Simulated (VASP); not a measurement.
# Geometry relaxation, with input and output: Ga₂SnSe (part 1 of 5)

- system: Ga₂SnSe (P6/mmm, 4 atoms in the cell)
- method: Kohn-Sham DFT of a periodic cell, PBE, VASP PAW PBE potentials, recommended, no spin polarisation (VASP 6.6.1)

The structure was built on a prototype by a generator; it need not be a known phase.

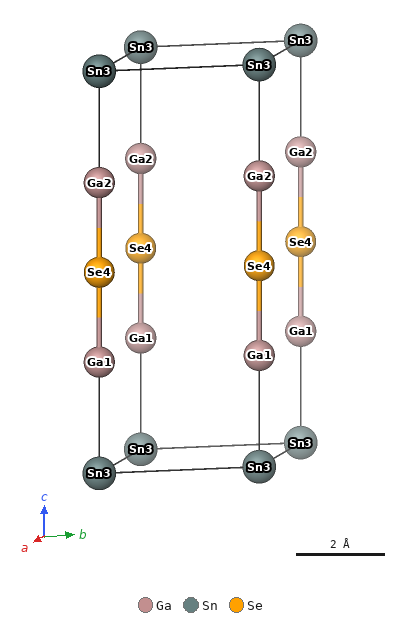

*The structure as given in the input (ball-and-stick view of the cell of the calculation, seen slightly off an axis; atoms are numbered from 1 in the order of the input). An atom can appear more than once, as a periodic image.*

Summary:

| quantity | value |
| --- | --- |
| outcome | converged |
| space group (tolerance 0.01 Å) | P6/mmm (191) |
| electrons treated | 46 |
| free energy | −12.6510 eV |
| gap on the k-point mesh | none (metallic) |
| pressure | −0.01 GPa |
| final volume | 89.96 Å³ |
| largest force (length of the vector) at the end | 0.050 eV/Å |
| final cell | a = 3.003 Å, b = 3.003 Å, c = 11.516 Å, α = 90.00°, β = 90.00°, γ = 120.00° |
| hardware | 1 thread of Intel Xeon (Granite Rapids), 64 GiB of memory available, shared host |
| wall time | 3.2 min |
| peak memory | 0.2 GiB |

Notes:

The volume changed by more than 5 % on the plane waves of the start, so the result carries a basis error; a second relaxation from the end is advised.

INCAR:
```
SYSTEM = Ga2SnSe
PREC     = Normal         ! precision mode
ENCUT    = 520            ! plane-wave cutoff, eV
EDIFF    = 1E-4           ! SCF threshold, eV
ISMEAR   = 0              ! smearing method
SIGMA    = 0.15           ! smearing width, eV
LREAL    = .False.        ! projectors in reciprocal space
LASPH    = .True.         ! aspherical terms in the spheres
NELM     = 60             ! most SCF steps
ALGO     = Fast           ! electronic algorithm
ISIF     = 3              ! what is computed and relaxed
LWAVE    = .False.        ! write WAVECAR
LCHARG   = .False.        ! write CHGCAR
GGA      = PE             ! functional
IBRION   = 2              ! ionic algorithm
NSW      = 24             ! ionic steps
EDIFFG   = -0.08          ! ionic threshold
```

KPOINTS:
```
Automatic mesh
0
Gamma
  5 5 2
  0 0 0
```

POSCAR:
```
Ga2SnSe
1.0
    3.7744006500      0.0000000000      0.0000000000
   -1.8872003300      3.2687268500      0.0000000000
    0.0000000000      0.0000000000      9.2460801200
Ga Sn Se
2 1 1
Direct
    0.0000000000      0.0000000000      0.2769127900
    0.0000000000      0.0000000000      0.7230872100
    0.0000000000      0.0000000000      0.0000000000
    0.0000000000      0.0000000000      0.5000000000
```

Launched with:
```bash
cat potpaw_PBE.64/Ga_d/POTCAR potpaw_PBE.64/Sn_d/POTCAR potpaw_PBE.64/Se/POTCAR > POTCAR
mpirun -np 1 vasp_std > vasp.out
```

OSZICAR:
```
N       E                     dE             d eps       ncg     rms          rms(c)
DAV:   1     0.363696530321E+03    0.36370E+03   -0.23120E+04   540   0.251E+03
DAV:   2     0.384717281297E+02   -0.32522E+03   -0.32009E+03   556   0.530E+02
DAV:   3    -0.830992467541E+01   -0.46782E+02   -0.44395E+02   682   0.172E+02
DAV:   4    -0.106266851400E+02   -0.23168E+01   -0.23033E+01   615   0.371E+01
DAV:   5    -0.107014242727E+02   -0.74739E-01   -0.74674E-01   767   0.703E+00    0.580E+00
RMM:   6    -0.102837910152E+02    0.41763E+00   -0.71302E-01   639   0.484E+00    0.332E+00
RMM:   7    -0.102635627983E+02    0.20228E-01   -0.80943E-01   647   0.333E+00    0.101E+00
RMM:   8    -0.102529095853E+02    0.10653E-01   -0.23016E-01   637   0.286E+00    0.426E-01
RMM:   9    -0.102394359503E+02    0.13474E-01   -0.27662E-02   629   0.137E+00    0.717E-02
RMM:  10    -0.102402274174E+02   -0.79147E-03   -0.97750E-03   703   0.599E-01    0.662E-02
RMM:  11    -0.102400924866E+02    0.13493E-03   -0.13865E-03   600   0.344E-01    0.175E-02
RMM:  12    -0.102401695332E+02   -0.77047E-04   -0.54054E-04   439   0.174E-01
   1 F= -.10240170E+02 E0= -.10225348E+02  d E =-.102402E+02
       N       E                     dE             d eps       ncg     rms          rms(c)
DAV:   1    -0.506665397168E+02   -0.40426E+02   -0.17502E+03   626   0.707E+02    0.362E+01
RMM:   2    -0.245549578848E+02    0.26112E+02   -0.17769E+02   620   0.135E+02    0.200E+01
RMM:   3    -0.148632214065E+02    0.96917E+01   -0.43379E+01   636   0.652E+01    0.104E+01
RMM:   4    -0.110512667178E+02    0.38120E+01   -0.10827E+01   662   0.299E+01    0.324E+00
RMM:   5    -0.109592660840E+02    0.92001E-01   -0.32277E+00   683   0.138E+01    0.158E+00
RMM:   6    -0.109401876812E+02    0.19078E-01   -0.83631E-01   746   0.686E+00    0.865E-01
RMM:   7    -0.109095918766E+02    0.30596E-01   -0.14511E-01   696   0.299E+00    0.259E-01
RMM:   8    -0.109136091052E+02   -0.40172E-02   -0.60096E-02   732   0.157E+00    0.128E-01
RMM:   9    -0.109145150613E+02   -0.90596E-03   -0.15034E-02   759   0.638E-01    0.833E-02
RMM:  10    -0.109152530521E+02   -0.73799E-03   -0.84903E-03   568   0.371E-01    0.372E-02
RMM:  11    -0.109155339823E+02   -0.28093E-03   -0.41619E-03   518   0.251E-01    0.161E-02
RMM:  12    -0.109157682509E+02   -0.23427E-03   -0.24138E-03   404   0.140E-01    0.122E-02
RMM:  13    -0.109158968509E+02   -0.12860E-03   -0.12849E-03   355   0.100E-01    0.107E-02
RMM:  14    -0.109159815196E+02   -0.84669E-04   -0.87697E-04   332   0.713E-02
   2 F= -.10915982E+02 E0= -.10881399E+02  d E =-.675812E+00
       N       E                     dE             d eps       ncg     rms          rms(c)
DAV:   1    -0.223041224774E+02   -0.11388E+02   -0.26194E+02   701   0.125E+02    0.209E+01
RMM:   2    -0.144399234654E+02    0.78642E+01   -0.19142E+01   652   0.412E+01    0.106E+01
RMM:   3    -0.118453180879E+02    0.25946E+01   -0.49199E+00   649   0.166E+01    0.375E+00
RMM:   4    -0.116272811995E+02    0.21804E+00   -0.14482E+00   697   0.851E+00    0.243E+00
RMM:   5    -0.115748952058E+02    0.52386E-01   -0.27001E-01   746   0.397E+00    0.125E+00
RMM:   6    -0.115775963851E+02   -0.27012E-02   -0.66451E-02   718   0.202E+00    0.227E-01
RMM:   7    -0.115777861738E+02   -0.18979E-03   -0.21206E-02   745   0.105E+00    0.871E-02
RMM:   8    -0.115782810141E+02   -0.49484E-03   -0.70470E-03   686   0.505E-01    0.368E-02
RMM:   9    -0.115785323059E+02   -0.25129E-03   -0.26976E-03   492   0.270E-01    0.197E-02
RMM:  10    -0.115786184018E+02   -0.86096E-04   -0.10185E-03   414   0.176E-01    0.878E-03
RMM:  11    -0.115786637393E+02   -0.45338E-04   -0.50010E-04   381   0.118E-01
   3 F= -.11578664E+02 E0= -.11556357E+02  d E =-.133849E+01
       N       E                     dE             d eps       ncg     rms          rms(c)
DAV:   1    -0.139164128277E+02   -0.23378E+01   -0.37562E+01   649   0.639E+01    0.806E+00
RMM:   2    -0.122957355152E+02    0.16207E+01   -0.43080E+00   613   0.220E+01    0.375E+00
RMM:   3    -0.119785666554E+02    0.31717E+00   -0.65962E-01   617   0.694E+00    0.244E+00
RMM:   4    -0.117761827492E+02    0.20238E+00   -0.33112E-01   641   0.480E+00    0.633E-01
RMM:   5    -0.117687526098E+02    0.74301E-02   -0.92444E-02   680   0.263E+00    0.305E-01
RMM:   6    -0.117693468128E+02   -0.59420E-03   -0.22749E-02   757   0.124E+00    0.182E-01
RMM:   7    -0.117689469141E+02    0.39990E-03   -0.55483E-03   714   0.507E-01    0.702E-02
RMM:   8    -0.117689989208E+02   -0.52007E-04   -0.14488E-03   528   0.259E-01    0.500E-02
RMM:   9    -0.117689707488E+02    0.28172E-04   -0.69837E-04   458   0.170E-01
   4 F= -.11768971E+02 E0= -.11741217E+02  d E =-.190307E+00
       N       E                     dE             d eps       ncg     rms          rms(c)
DAV:   1    -0.331028926385E+02   -0.21334E+02   -0.34311E+02   657   0.171E+02    0.274E+01
RMM:   2    -0.161965207570E+02    0.16906E+02   -0.60031E+01   611   0.793E+01    0.110E+01
RMM:   3    -0.132851214701E+02    0.29114E+01   -0.73251E+00   627   0.219E+01    0.615E+00
RMM:   4    -0.124803252578E+02    0.80480E+00   -0.26287E+00   660   0.112E+01    0.265E+00
RMM:   5    -0.122970677746E+02    0.18326E+00   -0.66376E-01   725   0.642E+00    0.110E+00
RMM:   6    -0.123071667984E+02   -0.10099E-01   -0.14398E-01   740   0.283E+00    0.740E-01
RMM:   7    -0.122991944919E+02    0.79723E-02   -0.54207E-02   753   0.136E+00    0.476E-01
RMM:   8    -0.122984726319E+02    0.72186E-03   -0.13132E-02   706   0.863E-01    0.332E-01
RMM:   9    -0.122942540436E+02    0.42186E-02   -0.41183E-03   646   0.400E-01    0.147E-01
RMM:  10    -0.122936802638E+02    0.57378E-03   -0.33865E-03   537   0.264E-01    0.598E-02
RMM:  11    -0.122936464592E+02    0.33805E-04   -0.73934E-04   440   0.173E-01
   5 F= -.12293646E+02 E0= -.12265975E+02  d E =-.714983E+00
       N       E                     dE             d eps       ncg     rms          rms(c)
DAV:   1    -0.175324969365E+02   -0.52388E+01   -0.91040E+01   660   0.103E+02    0.132E+01
RMM:   2    -0.134468147557E+02    0.40857E+01   -0.11054E+01   625   0.358E+01    0.577E+00
RMM:   3    -0.127856504119E+02    0.66116E+00   -0.21015E+00   645   0.118E+01    0.304E+00
RMM:   4    -0.124251842116E+02    0.36047E+00   -0.62104E-01   681   0.565E+00    0.123E+00
RMM:   5    -0.124012315555E+02    0.23953E-01   -0.21171E-01   711   0.347E+00    0.704E-01
RMM:   6    -0.123960365625E+02    0.51950E-02   -0.41071E-02   774   0.158E+00    0.375E-01
RMM:   7    -0.123943983706E+02    0.16382E-02   -0.17193E-02   694   0.935E-01    0.189E-01
RMM:   8    -0.123942188302E+02    0.17954E-03   -0.49504E-03   657   0.427E-01    0.131E-01
RMM:   9    -0.123937363367E+02    0.48249E-03   -0.17336E-03   505   0.240E-01    0.322E-02
RMM:  10    -0.123938027925E+02   -0.66456E-04   -0.57383E-04   398   0.148E-01
   6 F= -.12393803E+02 E0= -.12362485E+02  d E =-.815139E+00
       N       E                     dE             d eps       ncg     rms          rms(c)
DAV:   1    -0.345654636868E+02   -0.22172E+02   -0.37823E+02   654   0.200E+02    0.313E+01
RMM:   2    -0.161663639059E+02    0.18399E+02   -0.74062E+01   629   0.964E+01    0.122E+01
RMM:   3    -0.125011524662E+02    0.36652E+01   -0.99792E+00   650   0.289E+01    0.589E+00
RMM:   4    -0.117949956799E+02    0.70616E+00   -0.27317E+00   639   0.126E+01    0.212E+00
RMM:   5    -0.117935788785E+02    0.14168E-02   -0.70933E-01   697   0.810E+00    0.103E+00
RMM:   6    -0.118066185479E+02   -0.13040E-01   -0.17477E-01   743   0.323E+00    0.431E-01
RMM:   7    -0.118098910669E+02   -0.32725E-02   -0.43374E-02   754   0.156E+00    0.109E-01
RMM:   8    -0.118106933653E+02   -0.80230E-03   -0.13249E-02   691   0.825E-01    0.435E-02
RMM:   9    -0.118111990837E+02   -0.50572E-03   -0.57453E-03   667   0.433E-01    0.290E-02
RMM:  10    -0.118113545273E+02   -0.15544E-03   -0.17603E-03   446   0.249E-01    0.194E-02
RMM:  11    -0.118114410879E+02   -0.86561E-04   -0.98847E-04   381   0.155E-01
   7 F= -.11811441E+02 E0= -.11803072E+02  d E =-.232777E+00
       N       E                     dE             d eps       ncg     rms          rms(c)
DAV:   1    -0.309167919190E+02   -0.19105E+02   -0.46151E+02   634   0.364E+02    0.242E+01
RMM:   2    -0.167991423165E+02    0.14118E+02   -0.38615E+01   625   0.750E+01    0.120E+01
RMM:   3    -0.125589526136E+02    0.42402E+01   -0.15261E+01   610   0.461E+01    0.247E+00
RMM:   4    -0.124653818811E+02    0.93571E-01   -0.29490E+00   686   0.143E+01    0.133E+00
RMM:   5    -0.124203730453E+02    0.45009E-01   -0.55603E-01   717   0.662E+00    0.818E-01
RMM:   6    -0.124282041444E+02   -0.78311E-02   -0.17413E-01   780   0.319E+00    0.676E-01
RMM:   7    -0.124098154455E+02    0.18389E-01   -0.62405E-02   653   0.230E+00    0.193E-01
RMM:   8    -0.124098311515E+02   -0.15706E-04   -0.17202E-02   736   0.917E-01    0.509E-02
RMM:   9    -0.124103941954E+02   -0.56304E-03   -0.60055E-03   665   0.458E-01    0.524E-02
RMM:  10    -0.124104765693E+02   -0.82374E-04   -0.19353E-03   454   0.262E-01    0.371E-02
RMM:  11    -0.124105446739E+02   -0.68105E-04   -0.87071E-04   403   0.156E-01
   8 F= -.12410545E+02 E0= -.12380868E+02  d E =-.831881E+00
       N       E                     dE             d eps       ncg     rms          rms(c)
DAV:   1    -0.170540558891E+02   -0.46436E+01   -0.84396E+01   659   0.106E+02    0.129E+01
RMM:   2    -0.133853505149E+02    0.36687E+01   -0.10360E+01   624   0.354E+01    0.572E+00
RMM:   3    -0.124872119933E+02    0.89814E+00   -0.20265E+00   643   0.123E+01    0.170E+00
RMM:   4    -0.124379410131E+02    0.49271E-01   -0.52755E-01   682   0.570E+00    0.629E-01
RMM:   5    -0.124375243126E+02    0.41670E-03   -0.94047E-02   746   0.299E+00    0.242E-01
RMM:   6    -0.124397634708E+02   -0.22392E-02   -0.26141E-02   771   0.116E+00    0.137E-01
RMM:   7    -0.124402112601E+02   -0.44779E-03   -0.53288E-03   683   0.551E-01    0.367E-02
RMM:   8    -0.124403607135E+02   -0.14945E-03   -0.23130E-03   549   0.320E-01    0.309E-02
RMM:   9    -0.124404250440E+02   -0.64331E-04   -0.87808E-04   431   0.200E-01
   9 F= -.12440425E+02 E0= -.12433800E+02  d E =-.861761E+00
       N       E                     dE             d eps       ncg     rms          rms(c)
DAV:   1    -0.145015268420E+02   -0.20612E+01   -0.43426E+01   665   0.934E+01    0.813E+00
RMM:   2    -0.129182084438E+02    0.15833E+01   -0.37701E+00   622   0.237E+01    0.390E+00
RMM:   3    -0.124803419417E+02    0.43787E+00   -0.13211E+00   622   0.130E+01    0.880E-01
RMM:   4    -0.124629068901E+02    0.17435E-01   -0.25548E-01   683   0.422E+00    0.392E-01
RMM:   5    -0.124613175437E+02    0.15893E-02   -0.50217E-02   734   0.205E+00    0.204E-01
RMM:   6    -0.124622463099E+02   -0.92877E-03   -0.14345E-02   736   0.986E-01    0.136E-01
RMM:   7    -0.124616947853E+02    0.55152E-03   -0.40221E-03   665   0.548E-01    0.404E-02
RMM:   8    -0.124618077122E+02   -0.11293E-03   -0.13789E-03   509   0.274E-01    0.164E-02
RMM:   9    -0.124618571056E+02   -0.49393E-04   -0.55482E-04   391   0.169E-01
  10 F= -.12461857E+02 E0= -.12448236E+02  d E =-.883193E+00
       N       E                     dE             d eps       ncg     rms          rms(c)
DAV:   1    -0.129975346980E+02   -0.53573E+00   -0.98331E+00   668   0.393E+01    0.418E+00
RMM:   2    -0.125921935894E+02    0.40534E+00   -0.10072E+00   627   0.115E+01    0.191E+00
RMM:   3    -0.124931490405E+02    0.99045E-01   -0.23747E-01   646   0.473E+00    0.646E-01
RMM:   4    -0.124830617924E+02    0.10087E-01   -0.56345E-02   705   0.182E+00    0.259E-01
RMM:   5    -0.124817477387E+02    0.13141E-02   -0.10654E-02   728   0.994E-01    0.119E-01
RMM:   6    -0.124818155873E+02   -0.67849E-04   -0.29549E-03   671   0.450E-01    0.372E-02
RMM:   7    -0.124818700471E+02   -0.54460E-04   -0.81178E-04   467   0.233E-01
  11 F= -.12481870E+02 E0= -.12474055E+02  d E =-.903206E+00
       N       E                     dE             d eps       ncg     rms          rms(c)
DAV:   1    -0.133029674707E+02   -0.82115E+00   -0.16897E+01   605   0.357E+01    0.492E+00
RMM:   2    -0.127414831843E+02    0.56148E+00   -0.11150E+00   630   0.106E+01    0.266E+00
RMM:   3    -0.125152467621E+02    0.22624E+00   -0.37791E-01   634   0.463E+00    0.820E-01
RMM:   4    -0.125038804286E+02    0.11366E-01   -0.98084E-02   662   0.210E+00    0.329E-01
RMM:   5    -0.125038342602E+02    0.46168E-04   -0.14946E-02   704   0.104E+00    0.177E-01
RMM:   6    -0.125041202182E+02   -0.28596E-03   -0.37668E-03   656   0.439E-01    0.410E-02
RMM:   7    -0.125041567704E+02   -0.36552E-04   -0.77910E-04   464   0.205E-01
  12 F= -.12504157E+02 E0= -.12498602E+02  d E =-.222867E-01
       N       E                     dE             d eps       ncg     rms          rms(c)
DAV:   1    -0.126417296259E+02   -0.13761E+00   -0.27278E+00   592   0.154E+01    0.192E+00
RMM:   2    -0.125570744214E+02    0.84655E-01   -0.18915E-01   638   0.465E+00    0.106E+00
RMM:   3    -0.125189022949E+02    0.38172E-01   -0.84208E-02   624   0.237E+00    0.172E-01
RMM:   4    -0.125190603656E+02   -0.15807E-03   -0.13284E-02   654   0.991E-01    0.789E-02
RMM:   5    -0.125192291633E+02   -0.16880E-03   -0.26177E-03   654   0.401E-01    0.592E-02
RMM:   6    -0.125192325710E+02   -0.34077E-05   -0.50426E-04   444   0.214E-01
  13 F= -.12519233E+02 E0= -.12512930E+02  d E =-.373625E-01
       N       E                     dE             d eps       ncg     rms          rms(c)
DAV:   1    -0.128483974924E+02   -0.32917E+00   -0.58816E+00   662   0.350E+01    0.303E+00
RMM:   2    -0.126343717211E+02    0.21403E+00   -0.54984E-01   618   0.884E+00    0.138E+00
RMM:   3    -0.125842788322E+02    0.50093E-01   -0.17773E-01   624   0.469E+00    0.251E-01
RMM:   4    -0.125842858418E+02   -0.70096E-05   -0.44284E-02   715   0.161E+00    0.150E-01
RMM:   5    -0.125842763813E+02    0.94605E-05   -0.70149E-03   730   0.659E-01    0.114E-01
RMM:   6    -0.125840828099E+02    0.19357E-03   -0.18379E-03   617   0.387E-01    0.288E-02
RMM:   7    -0.125841018057E+02   -0.18996E-04   -0.65492E-04   403   0.189E-01
  14 F= -.12584102E+02 E0= -.12577953E+02  d E =-.648692E-01
       N       E                     dE             d eps       ncg     rms          rms(c)
DAV:   1    -0.131068488326E+02   -0.52277E+00   -0.10915E+01   685   0.474E+01    0.406E+00
RMM:   2    -0.127177189624E+02    0.38913E+00   -0.99238E-01   619   0.119E+01    0.185E+00
RMM:   3    -0.126271301131E+02    0.90589E-01   -0.32698E-01   622   0.642E+00    0.343E-01
RMM:   4    -0.126274047689E+02   -0.27466E-03   -0.82714E-02   725   0.218E+00    0.207E-01
RMM:   5    -0.126270395890E+02    0.36518E-03   -0.12716E-02   736   0.898E-01    0.156E-01
RMM:   6    -0.126266325637E+02    0.40703E-03   -0.34004E-03   648   0.483E-01    0.268E-02
RMM:   7    -0.126266946354E+02   -0.62072E-04   -0.12598E-03   481   0.249E-01    0.145E-02
RMM:   8    -0.126267247658E+02   -0.30130E-04   -0.44637E-04   372   0.142E-01
  15 F= -.12626725E+02 E0= -.12620436E+02  d E =-.107492E+00
       N       E                     dE             d eps       ncg     rms          rms(c)
DAV:   1    -0.126891059144E+02   -0.62411E-01   -0.12844E+00   681   0.155E+01    0.142E+00
RMM:   2    -0.126415428867E+02    0.47563E-01   -0.12016E-01   615   0.411E+00    0.641E-01
RMM:   3    -0.126306570383E+02    0.10886E-01   -0.37500E-02   622   0.213E+00    0.123E-01
RMM:   4    -0.126305915619E+02    0.65476E-04   -0.95312E-03   714   0.736E-01    0.712E-02
RMM:   5    -0.126305996880E+02   -0.81261E-05   -0.15766E-03   554   0.318E-01    0.570E-02
RMM:   6    -0.126305550024E+02    0.44686E-04   -0.43278E-04   407   0.186E-01
  16 F= -.12630555E+02 E0= -.12624075E+02  d E =-.111322E+00
       N       E                     dE             d eps       ncg     rms          rms(c)
DAV:   1    -0.126321513204E+02   -0.15516E-02   -0.40491E-02   675   0.269E+00    0.256E-01
RMM:   2    -0.126306107817E+02    0.15405E-02   -0.39352E-03   597   0.741E-01    0.115E-01
RMM:   3    -0.126302656824E+02    0.34510E-03   -0.11616E-03   556   0.378E-01    0.222E-02
RMM:   4    -0.126302650596E+02    0.62276E-06   -0.28943E-04   355   0.134E-01
  17 F= -.12630265E+02 E0= -.12623835E+02  d E =-.111032E+00
       N       E                     dE             d eps       ncg     rms          rms(c)
DAV:   1    -0.126365653782E+02   -0.62997E-02   -0.19950E-01   610   0.309E+00    0.313E-01
RMM:   2    -0.126344406523E+02    0.21247E-02   -0.64919E-03   637   0.762E-01    0.180E-01
RMM:   3    -0.126334250833E+02    0.10156E-02   -0.32755E-03   632   0.417E-01    0.264E-02
RMM:   4    -0.126334566869E+02   -0.31604E-04   -0.54857E-04   438   0.200E-01
  18 F= -.12633457E+02 E0= -.12627071E+02  d E =-.319163E-02
       N       E                     dE             d eps       ncg     rms          rms(c)
DAV:   1    -0.126487919062E+02   -0.15367E-01   -0.74097E-01   615   0.596E+00    0.597E-01
RMM:   2    -0.126411468919E+02    0.76450E-02   -0.24023E-02   640   0.147E+00    0.342E-01
RMM:   3    -0.126375343264E+02    0.36126E-02   -0.12113E-02   669   0.799E-01    0.523E-02
```
